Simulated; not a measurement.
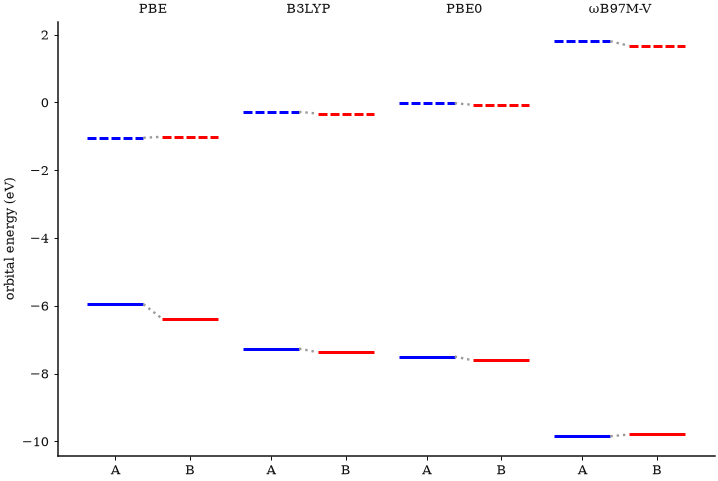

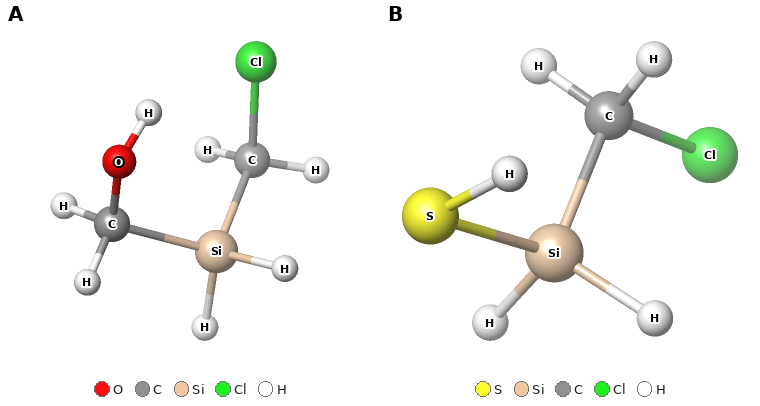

One change: A, C₂H₇ClOSi (SMILES OC[SiH2]CCl), becomes B, CH₅ClSSi (SMILES S[SiH2]CCl). CH₃O (bound through C) on Si is replaced by SH. HOMO (solid) and LUMO (dashed) computed in def2-TZVPP at PBE0-D4/def2-TZVP geometries, both minima by their frequencies, gas phase. Empty levels above zero depend strongly on the basis.

Question: What does the change do to HOMO and LUMO?

Answer: PBE: the HOMO falls by 0.43 eV, the LUMO rises by 0.03 eV, and the separation goes from 4.91 to 5.36 eV. B3LYP: the HOMO falls by 0.10 eV, the LUMO falls by 0.05 eV, and the separation goes from 6.99 to 7.04 eV. PBE0: the HOMO falls by 0.12 eV, the LUMO falls by 0.05 eV, and the separation goes from 7.47 to 7.54 eV. ωB97M-V: the HOMO rises by 0.05 eV, the LUMO falls by 0.13 eV, and the separation goes from 11.65 to 11.47 eV.

Question: Do the functionals agree on the effect?

Answer: Not on every direction; the HOMO shift lies between −0.43 and 0.05 eV and the LUMO shift between −0.13 and 0.03 eV, while the separations themselves differ by up to 6.7 eV between functionals.

Note: one conformer of each flexible molecule.
